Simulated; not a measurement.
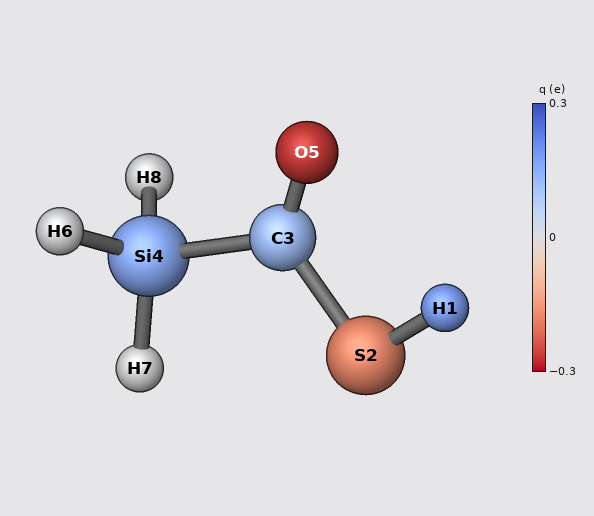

Atoms are coloured by their Mulliken charges. Computed geometry: PBE0-D4/def2-TZVP optimisation. Properties computed with RKS PBE0-D4/def2-TZVP.

Give the Mulliken charges atom by atom.

| atom | value (e) |
| --- | --- |
| H1 | 0.17 |
| S2 | −0.17 |
| C3 | 0.11 |
| Si4 | 0.15 |
| O5 | −0.26 |
| H6 | 0.00 |
| H7 | 0.00 |
| H8 | 0.00 |

Mulliken values depend strongly on the basis set and can even reverse the polarity of a bond.

The PBE0-D4/def2-TZVP relaxation behind this (8 atoms in its input) took 15 s of wall time on 4 threads of Arm Neoverse V1. The host was shared, and the program was a development build.
